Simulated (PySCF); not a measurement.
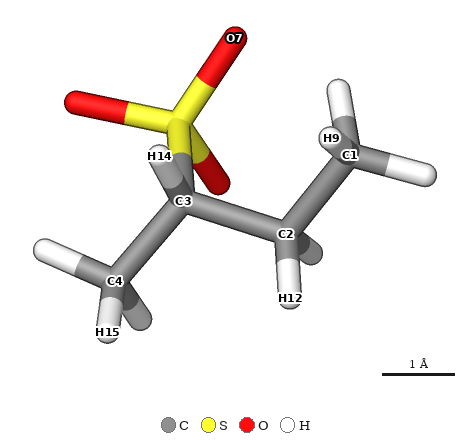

Figure 1. The structure as given in the input (stick view, seen at a tilt; atoms are numbered from 1 in the order of the input).

**C4H9O3S (charge −1): NMR shielding calculation**

- system: C4H9O3S, charge −1
- method: GIAO HSE06/def2-SVP NMR shielding, non-relativistic, gas phase (PySCF 2.14.0)

The geometry comes from this level: GFN2-xTB. It belongs to a series of runs on one base structure; here: HSE06/def2-SVP; guess sap. Figures and captions count atoms from 1; the log counts them from 0 in places.

Output
```
final grid: 138552 points
cycle   1  E = -740.1947362011  dE =  3.171e+01  |g| = 8.849e+00  |ddm| = 6.775e+01
cycle   2  E = -597.1765800892  dE =  1.430e+02  |g| = 1.791e+01  |ddm| = 7.393e+01
cycle   3  E = -729.1594552790  dE = -1.320e+02  |g| = 1.198e+01  |ddm| = 4.454e+01
cycle   4  E = -780.2431540994  dE = -5.108e+01  |g| = 1.453e+00  |ddm| = 2.493e+01
cycle   5  E = -777.9287925819  dE =  2.314e+00  |g| = 2.905e+00  |ddm| = 1.847e+01
cycle   6  E = -780.6691129667  dE = -2.740e+00  |g| = 7.431e-01  |ddm| = 1.831e+01
cycle   7  E = -780.7633011801  dE = -9.419e-02  |g| = 3.568e-01  |ddm| = 1.223e+00
cycle   8  E = -780.7866663899  dE = -2.337e-02  |g| = 8.229e-02  |ddm| = 3.921e-01
cycle   9  E = -780.7880255296  dE = -1.359e-03  |g| = 3.367e-02  |ddm| = 1.161e-01
cycle  10  E = -780.7882181547  dE = -1.926e-04  |g| = 1.691e-02  |ddm| = 5.319e-02
cycle  11  E = -780.7882670710  dE = -4.892e-05  |g| = 8.596e-03  |ddm| = 2.752e-02
cycle  12  E = -780.7882811977  dE = -1.413e-05  |g| = 1.955e-03  |ddm| = 1.078e-02
cycle  13  E = -780.7882819709  dE = -7.732e-07  |g| = 4.987e-04  |ddm| = 2.779e-03
cycle  14  E = -780.7882820346  dE = -6.365e-08  |g| = 1.311e-04  |ddm| = 8.910e-04
cycle  15  E = -780.7882820279  dE =  6.715e-09  |g| = 5.696e-05  |ddm| = 2.082e-04
cycle  16  E = -780.7882820286  dE = -7.681e-10  |g| = 1.273e-05  |ddm| = 6.618e-05
converged SCF energy = -780.7882820286

GIAO shielding tensors (ppm)
atom      isotropic    diamagn.    paramagn.     s11        s22        s33       span
  0 C      179.748     246.295     -66.547    167.668    178.269    193.307     25.639
  1 C      166.850     247.488     -80.638    153.706    163.711    183.133     29.427
  2 C      136.969     249.461    -112.492    123.980    128.781    158.145     34.165
  3 C      176.016     247.278     -71.263    158.545    174.912    194.590     36.045
  4 S      248.457    1048.697    -800.240    126.654    304.282    314.436    187.782
  5 O      146.156     398.858    -252.702    122.023    132.225    184.220     62.198
  6 O      136.730     401.270    -264.540    108.550    125.871    175.770     67.220
  7 O      168.916     401.843    -232.927    135.853    156.484    214.410     78.557
  8 H       31.678      31.595       0.083     27.763     29.491     37.781     10.018
  9 H       31.597      29.878       1.719     27.179     28.829     38.783     11.605
 10 H       27.975      31.700      -3.726     20.285     28.835     34.804     14.518
 11 H       30.923      32.710      -1.787     25.265     31.064     36.440     11.175
 12 H       29.570      33.543      -3.973     26.374     29.703     32.633      6.258
 13 H       30.290      35.111      -4.821     27.468     30.464     32.938      5.469
 14 H       31.702      31.442       0.260     27.654     29.256     38.197     10.543
 15 H       29.774      31.254      -1.480     24.153     29.967     35.201     11.048
 16 H       30.665      32.147      -1.481     27.136     30.250     34.610      7.474
```

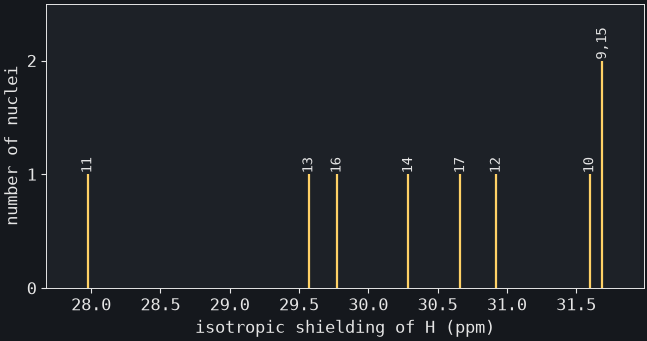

Figure 2. Isotropic shieldings of the hydrogen nuclei in this fixed geometry, labelled by atom number; shielding grows to the right, so chemical shift grows to the left. The least shielded is H11 (28.0 ppm), the most shielded H15 (31.7 ppm).

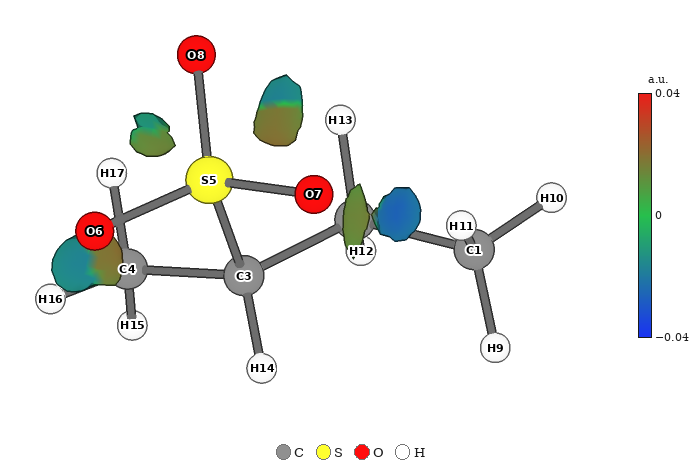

Figure 3. Non-covalent interaction (NCI) plot: the surface where the reduced density gradient is 0.4, for densities under 0.05 a.u., coloured by sign(λ₂)ρ; seen from the side.

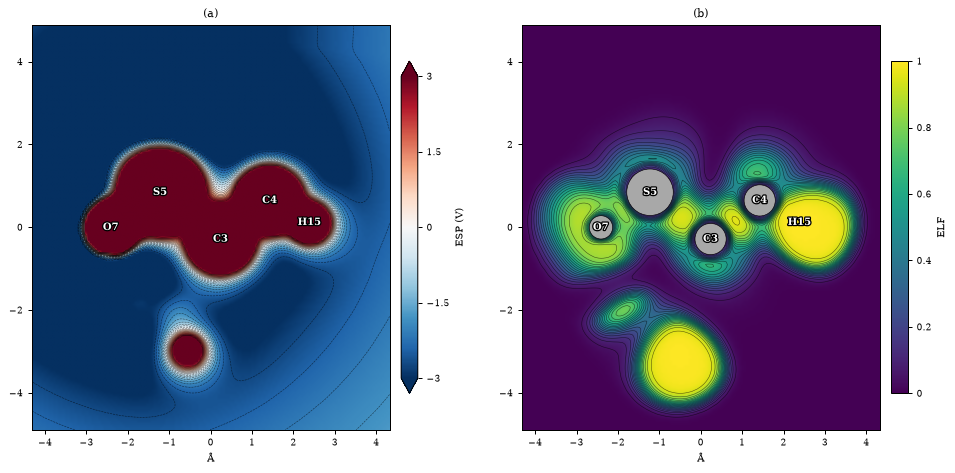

Figure 4. (a) molecular electrostatic potential; (b) ELF on the plane of atoms C4, C3 and S5. Grey discs, where drawn, cover atomic cores. The section cuts through C, S, O and H sites. S–O (1.47 Å): the ELF peaks at about 0.85 between the atoms, which marks a shared but strongly polarised pair. C–C (1.51 Å): the ELF peaks at about 0.95 between the atoms (a covalent bond). C–S (1.85 Å): the ELF peaks at about 0.95 between the atoms, which marks a covalent bond.

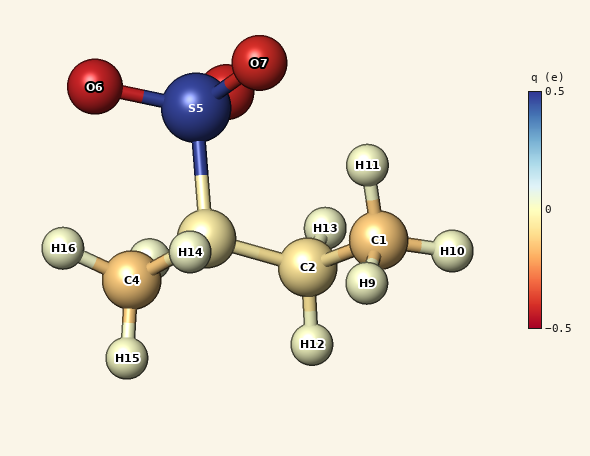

Figure 5. Hirshfeld charges, as the colour of each atom (ball-and-stick view, seen at a tilt; atoms are numbered from 1 in the order of the input). By element: C −0.14 to −0.05, S +0.48, O −0.42 to −0.40 and H +0.01 to +0.03 e.

The run was set up as follows.

The input
```
{"job": {"kind": "nmr", "xc": "HSE06", "basis": "def2-SVP", "pop": true, "scf": {"guess": "sap"}}, "charge": -1, "multiplicity": 1}
C      2.008204     0.559250    -0.239345
C      0.876977    -0.417993    -0.530543
C     -0.248191    -0.286119     0.473283
C     -1.264154    -1.398918     0.385723
S     -1.206446     1.235536     0.042206
O     -2.347334     1.228587     0.958255
O     -0.309020     2.372762     0.262060
O     -1.578577     1.051079    -1.360159
H      2.518866     0.293685     0.686911
H      2.738721     0.566947    -1.048416
H      1.572969     1.550211    -0.129366
H      1.261113    -1.448145    -0.554882
H      0.443290    -0.188132    -1.506940
H      0.114411    -0.140496     1.490421
H     -0.850148    -2.373151     0.661172
H     -2.100918    -1.154926     1.035808
H     -1.636761    -1.438148    -0.636095
```

The first line tells a small driver script what to run in PySCF; the rest is the geometry in Å.

Launched with:
```bash
OMP_NUM_THREADS=1 python <driver script> task.json out
```

Results in brief

- outcome: converged
- total energy: −780.788282 hartree
- HOMO: −1.37 eV
- LUMO: 5.14 eV
- isotropic shielding, C: 137.0 to 179.7 ppm
- isotropic shielding, S: 248.5 ppm
- isotropic shielding, O: 136.7 to 168.9 ppm
- isotropic shielding, H: 28.0 to 31.7 ppm
- hardware: 1 CPU thread, shared host
- wall time: 2.3 min
- peak memory: 0.8 GiB

Notes

Settings noted for this run: HSE06/def2-SVP; guess sap.

Hardware used: one thread of Intel Xeon at 2.5 GHz. The machine was shared with other jobs.
